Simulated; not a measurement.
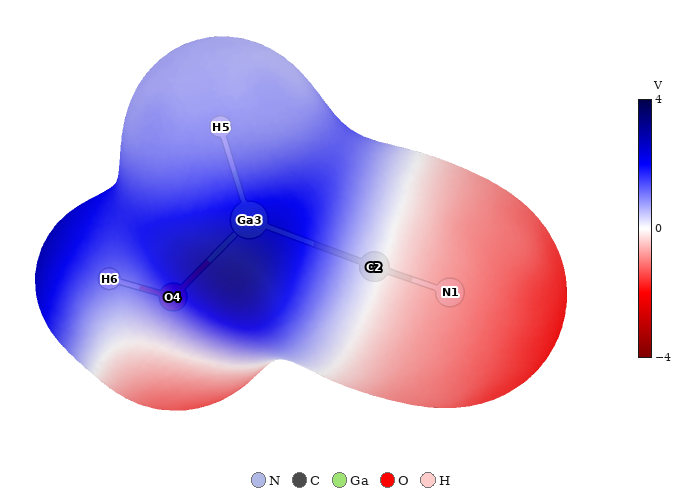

Figure. CH2GaNO. The electrostatic potential painted on the density surface at 0.002 e/bohr³, seen at a tilt; red is negative and blue positive.

Theory: RKS CAM-B3LYP/def2-SVP.

Input

```
crystal:
  periodic: [false, false, false]
  atoms:
    - { symbol: "N", position_ang: [1.51879, -1.86514, 1.37861] }
    - { symbol: C, position_ang: [0.99946, -1.0771, 0.72768] }
    - { symbol: Ga, position_ang: [0.17836, 0.29522, -0.44763] }
    - { symbol: O, position_ang: [-1.41045, 0.65124, 0.00493] }
    - { symbol: H, position_ang: [0.97007, 0.91255, -1.616] }
    - { symbol: H, position_ang: [-2.25622, 1.08323, -0.04759] }
basis:
  gaussian: { orbitals: def2-SVP }
hamiltonian:
  xc: cam_b3lyp
relax:
  f_tol: 0.02
  max_steps: 50
output:
  orbitals: {}
```

Launched as:

```sh
dft run input.yaml --threads 2 --pin off --max-ram 3072MiB --backend cpu --events-out ev --progress --plain --runs-dir out
```

The fields are those of the relaxed geometry.

Question: Where is the surface potential most negative and most positive?

Answer: The most negative region (about −1.8 V) lies over N1, the most positive (about +3.3 V) over Ga3. N1 is a likely acceptor of a hydrogen bond.

Time and hardware: the CAM-B3LYP/def2-SVP relaxation behind this (6 atoms in its input) took 24 s of wall time on 2 threads of Arm Neoverse V1, with a peak memory of 0.19 GiB. The host was shared, and the program was a development build.
